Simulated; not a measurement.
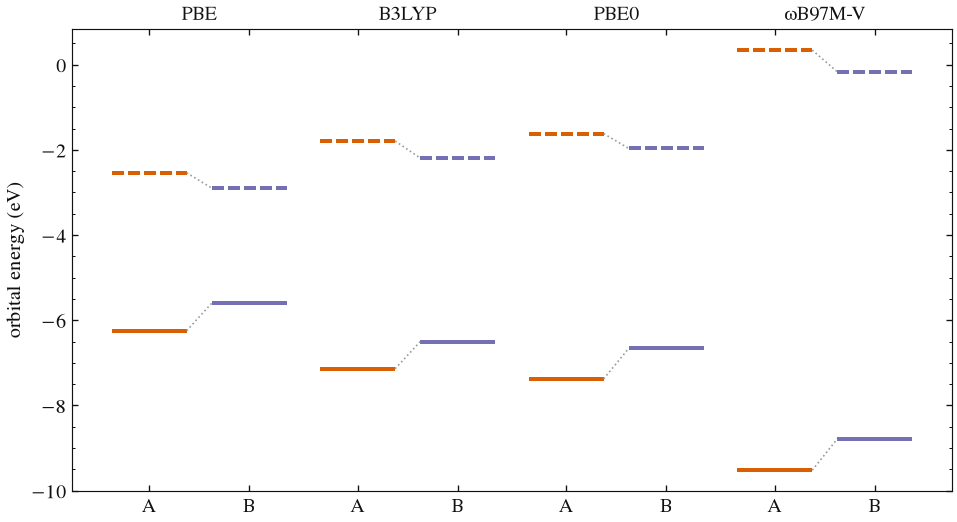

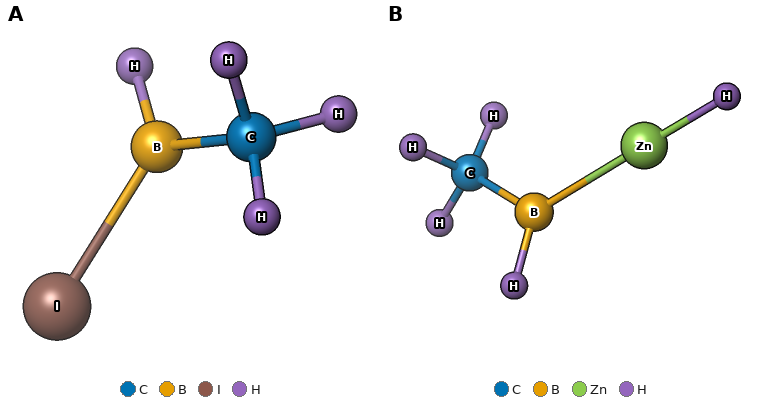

One change: A, CH₄BI (SMILES CBI), becomes B, CH₅BZn (SMILES C[BH][ZnH]). I on B is replaced by ZnH. HOMO (solid) and LUMO (dashed) computed in def2-TZVPP at PBE0-D4/def2-TZVP geometries, both minima by their frequencies, gas phase. Empty levels above zero depend strongly on the basis.

What does the change do to HOMO and LUMO?

Answer. PBE: the HOMO rises by 0.64 eV, the LUMO falls by 0.36 eV, and the separation goes from 3.71 to 2.71 eV. B3LYP: the HOMO rises by 0.63 eV, the LUMO falls by 0.40 eV, and the separation goes from 5.34 to 4.31 eV. PBE0: the HOMO rises by 0.72 eV, the LUMO falls by 0.35 eV, and the separation goes from 5.76 to 4.69 eV. ωB97M-V: the HOMO rises by 0.73 eV, the LUMO falls by 0.51 eV, and the separation goes from 9.86 to 8.62 eV.

Do the functionals agree on the effect?

Answer. They agree on the direction for both levels; the HOMO shift lies between 0.63 and 0.73 eV and the LUMO shift between −0.51 and −0.35 eV, while the separations themselves differ by up to 6.2 eV between functionals.

Caveats: core potentials past krypton; spin-orbit coupling is left out, and with I it can shift these values.
